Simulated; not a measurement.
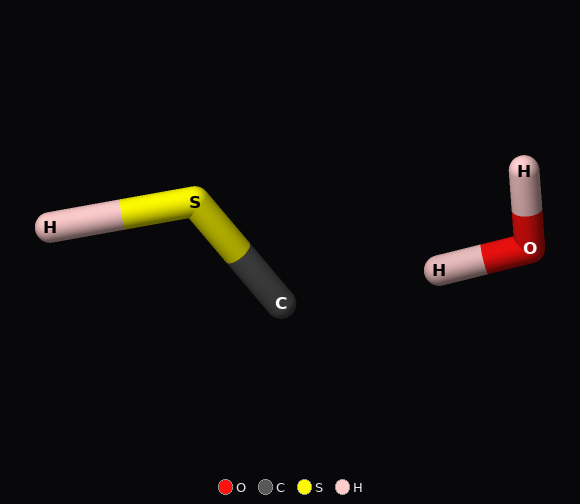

Simulated data, not a measurement (program: the program).

Stick drawing of a structure.

Charge −1, singlet.

Describe the molecule.

It has 6 atoms: 1 carbon, 3 hydrogen, 1 oxygen and 1 sulfur (CH3OS(-)). Judged by distances it falls into 2 fragments: H2O, CHS. The point group is Cs. All atoms lie on one plane. Coordination: 1 O bent; 1 S bent.

Cost: the run behind this (6 atoms in its input) took 31 s of wall time on 2 threads of Arm Neoverse V2. The host was shared with other jobs. The program was a development build.
